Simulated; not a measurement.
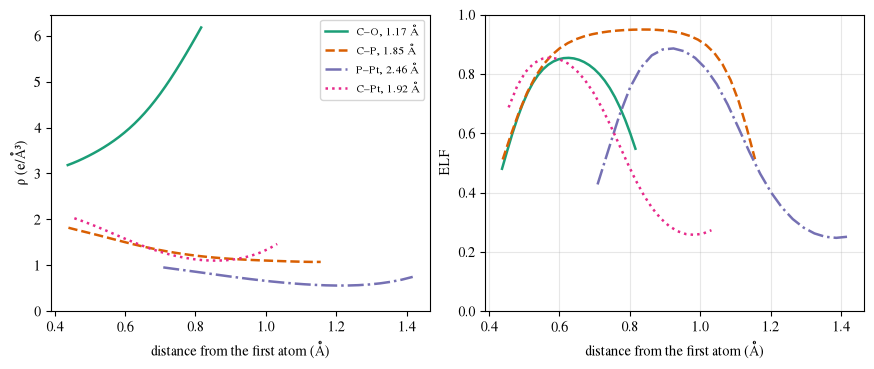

The picture shows: C7H14O2P2Pt (Pt(dmpm)(CO)2). Electron density and ELF along straight lines between neighbouring atoms. The curves leave out the atomic cores.

Geometry: PBE-D4/def2-SVP; core potentials replace the inner electrons of Pt.

Level of theory: RKS PBE0-D4/def2-TZVP.

The calculation's input:

```
crystal:
  periodic: [false, false, false]
  atoms:
    - {symbol: Pt, position_ang: [-1.644301, 0.016638, -1.161607]}
    - {symbol: P, position_ang: [-0.817914, 0.079099, 1.159779]}
    - {symbol: C, position_ang: [-0.574003, -1.499298, 2.092132]}
    - {symbol: C, position_ang: [-1.254243, 1.252891, 2.521921]}
    - {symbol: C, position_ang: [0.919422, 0.560386, 0.650837]}
    - {symbol: P, position_ang: [0.819526, 0.084404, -1.158157]}
    - {symbol: C, position_ang: [1.783618, -1.491389, -1.244778]}
    - {symbol: C, position_ang: [1.954486, 1.263645, -2.021161]}
    - {symbol: H, position_ang: [-1.560151, -1.858957, 2.446420]}
    - {symbol: H, position_ang: [-0.165987, -2.264283, 1.404008]}
    - {symbol: H, position_ang: [0.105446, -1.376565, 2.960939]}
    - {symbol: H, position_ang: [-1.322984, 2.275983, 2.104215]}
    - {symbol: H, position_ang: [-2.251187, 0.978839, 2.920319]}
    - {symbol: H, position_ang: [-0.513065, 1.232782, 3.347524]}
    - {symbol: H, position_ang: [1.755576, 0.124847, 1.240519]}
    - {symbol: H, position_ang: [0.987683, 1.667328, 0.701596]}
    - {symbol: H, position_ang: [1.273458, -2.259428, -0.632370]}
    - {symbol: H, position_ang: [2.829317, -1.367115, -0.894624]}
    - {symbol: H, position_ang: [1.788605, -1.847949, -2.293683]}
    - {symbol: H, position_ang: [1.997258, 0.993013, -3.094776]}
    - {symbol: H, position_ang: [2.980447, 1.244776, -1.598775]}
    - {symbol: H, position_ang: [1.535287, 2.285459, -1.943121]}
    - {symbol: C, position_ang: [-2.462431, 1.656203, -1.735815]}
    - {symbol: O, position_ang: [-2.970435, 2.643437, -2.092265]}
    - {symbol: C, position_ang: [-2.366212, -1.687561, -1.675417]}
    - {symbol: O, position_ang: [-2.827237, -2.707185, -2.003651]}
basis:
  gaussian: {orbitals: def2-TZVP, initial_orbitals: start.molden}
hamiltonian: {xc: pbe0, dispersion: d4}
scf: {omitted_lower_state_checks: [starts]}
output: {orbitals: {seedname: orbitals}}
```

Command:

```sh
dft run in.yaml --threads 6 --pin off --events-out ev --progress --plain --max-ram 7833MiB
```

Q: Compare the contacts.

A: C–O (1.17 Å): the density is about 3.8 e/Å³ at the midpoint; the ELF peaks at about 0.85 between the atoms (a multiple bond).
C–P (1.85 Å): ρ at the midpoint is about 1.1 e/Å³; the ELF peaks at about 0.95 between the atoms: a shared electron pair.
P–Pt (2.46 Å): the density is about 0.56 e/Å³ at the midpoint; the ELF peaks at about 0.90 in the valence shell of P, 0.9 Å from its nucleus, and is about 0.35 at the midpoint.
C–Pt (1.92 Å): the density is about 1.2 e/Å³ at the midpoint; the ELF peaks at about 0.85 in the valence shell of C, 0.6 Å from its nucleus, and drops to about 0.25 between the two atoms.

Timing: the PBE0-D4/def2-TZVP single point behind this (26 atoms in its input) took 40 s of wall time on 6 threads of Intel Xeon at 2.5 GHz. The host was shared, and the program was a development build.
